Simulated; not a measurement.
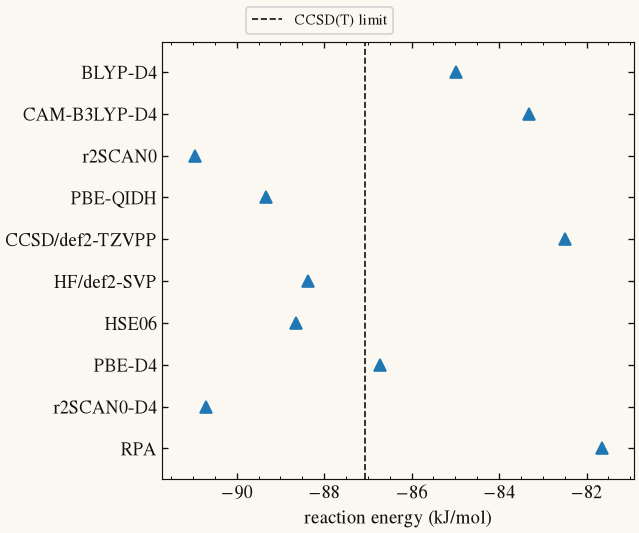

Electronic reaction energy of ZrNH₂Cl₂F ([NH2][Zr]([F])([Cl])[Cl]) + HCl (Cl) → ZrCl₃F ([F][Zr]([Cl])([Cl])[Cl]) + NH₃ (N) (SMILES in brackets) at several levels (functionals in def2-TZVPP unless a basis is named), isolated molecules at PBE0-D4 triple-zeta geometries, minima by their frequencies, no zero-point or thermal terms. The line is frozen-core CCSD(T) at the basis limit (MP2 extrapolated from triple and quadruple zeta, plus CCSD(T) less MP2 in a smaller set). PBE-QIDH and RPA hold a correlation term that converges slowly with the basis, so part of the distance to the limit is basis error. No dispersion term is added to r2SCAN0, PBE-QIDH and HSE06. The distance of CCSD/def2-TZVPP and HF/def2-SVP to the limit includes basis error. Core potentials past Kr.

> What range do the values span, the line included?

From −91.0 kJ/mol (r2SCAN0) to −81.6 kJ/mol (RPA).

> Which level comes closest to the line (CCSD(T) limit), and which misses most?

Closest PBE-D4 (−86.7 kJ/mol), against −87.1 kJ/mol; farthest RPA (−81.6 kJ/mol).

Known limits of this run: outer-core shells are correlated without core-valence functions, which makes the correlated values less sure.
